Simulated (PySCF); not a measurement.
NMR shielding calculation, with input and output: GeAsH5

System: GeAsH5, SMILES [GeH3][AsH2].
Method: GIAO PBE0/pcSseg-1 NMR shielding, non-relativistic, IEF-PCM water (PySCF 2.14.0).

The geometry comes from this level: PBE0-D3(BJ)/def2-SVP. It belongs to a series of runs on one base structure; here: solvent water. Figures and captions count atoms from 1; the log counts them from 0 in places.

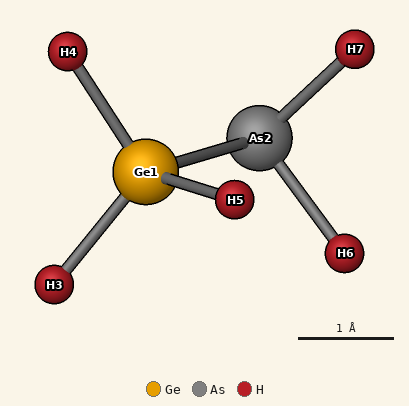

Figure 1. The structure (ball-and-stick view, seen at a tilt; atoms are numbered from 1 in the order of the input). Sticks mark near contacts. Bond lengths as drawn: As–Ge 2.43 Å, As–H 1.53 Å and Ge–H 1.54 Å.

The input
```
{"job": {"kind": "nmr", "xc": "PBE0", "basis": "pcSseg-1", "solvent": "water", "pop": false}, "charge": 0, "multiplicity": 1}
Ge    -0.801122     0.222051    -0.121923
As     1.545443     0.033248    -0.718748
H     -1.597514    -0.799068    -0.954667
H     -1.275625     1.640719    -0.486409
H     -1.060736    -0.030887     1.374267
H      1.706336    -1.260276     0.074708
H      1.977387     0.880878     0.474265
```

The first line tells a small driver script what to run in PySCF; the rest is the geometry in Å.

Machine: 1 CPU thread, shared host.

Launched with:
```bash
OMP_NUM_THREADS=1 python <driver script> task.json out
```

Log
```
coarse grid: 27112 points
cycle   1  E = -4314.8377077456  dE = -1.646e+00  |g| = 1.048e+00  |ddm| = 2.468e+00
cycle   2  E = -4314.8324725890  dE =  5.235e-03  |g| = 8.921e-01  |ddm| = 6.964e-01
cycle   3  E = -4314.8842625232  dE = -5.179e-02  |g| = 1.250e-01  |ddm| = 4.761e-01
cycle   4  E = -4314.8856125468  dE = -1.350e-03  |g| = 2.735e-02  |ddm| = 8.616e-02
cycle   5  E = -4314.8856669705  dE = -5.442e-05  |g| = 3.473e-03  |ddm| = 1.568e-02
cycle   6  E = -4314.8856689172  dE = -1.947e-06  |g| = 6.916e-04  |ddm| = 5.632e-03
final grid: 52976 points
cycle   7  E = -4314.8856504815  dE = -4.988e-08  |g| = 8.187e-04  |ddm| = 2.173e-03
cycle   8  E = -4314.8856504792  dE =  2.306e-09  |g| = 9.998e-04  |ddm| = 1.918e-03
cycle   9  E = -4314.8856505888  dE = -1.096e-07  |g| = 5.273e-05  |ddm| = 8.536e-04
cycle  10  E = -4314.8856505899  dE = -1.055e-09  |g| = 9.186e-06  |ddm| = 9.503e-05
cycle  11  E = -4314.8856505899  dE =  1.819e-12  |g| = 1.768e-06  |ddm| = 6.725e-06
```

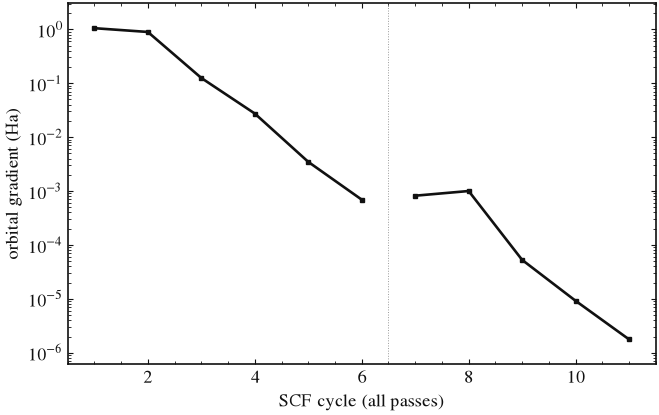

Figure 2. Convergence of the self-consistent field: orbital gradient against the SCF cycle. The dotted line marks the change from a coarse to the final integration grid. The first 6 cycles use a coarse grid, the final grid takes over at cycle 7, and the field converges after 11 cycles in all.

```
converged SCF energy = -4314.8856505899

GIAO shielding tensors (ppm)
atom      isotropic    diamagn.    paramagn.     s11        s22        s33       span
  0 Ge    1587.902    2755.746   -1167.844   1535.755   1575.694   1652.256    116.501
  1 As    1960.762    2876.762    -916.000   1843.464   1920.033   2118.789    275.325
  2 H       27.343      28.046      -0.703     20.936     22.288     38.806     17.870
  3 H       27.344      28.021      -0.677     20.931     22.301     38.799     17.868
  4 H       26.950      28.273      -1.323     20.035     22.163     38.653     18.619
  5 H       29.062      28.595       0.467     21.563     23.964     41.659     20.097
  6 H       29.068      28.556       0.512     21.567     23.979     41.659     20.092
```

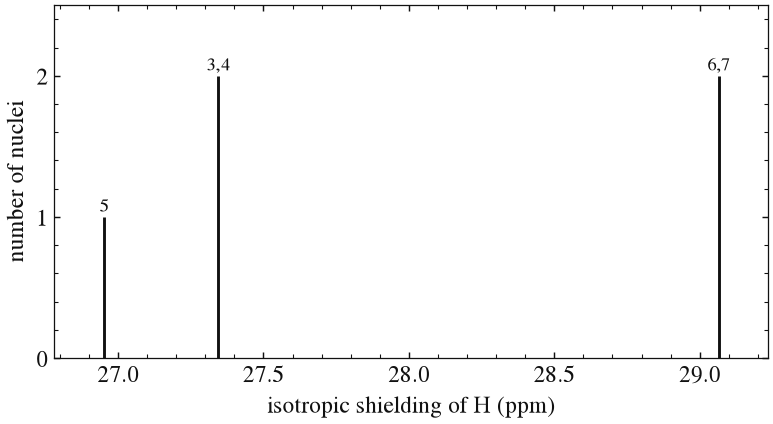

Figure 3. Isotropic shieldings of the hydrogen nuclei in this fixed geometry, labelled by atom number; shielding grows to the right, so chemical shift grows to the left. The least shielded is H5 (27.0 ppm), the most shielded H7 (29.1 ppm).

Key numbers

```csv
quantity,value
outcome,converged
total energy,−4314.885651 hartree
HOMO,−7.44 eV
LUMO,0.21 eV
dipole moment,0.78 D
"isotropic shielding, Ge",1587.9 ppm
"isotropic shielding, As",1960.8 ppm
"isotropic shielding, H",27.0 to 29.1 ppm
wall time,17 s
peak memory,0.57 GiB
```

Notes

Spin–orbit coupling is left out, which matters for the heavy atoms.

Hardware used: one thread of Intel Xeon at 2.5 GHz. The machine was shared with other jobs.
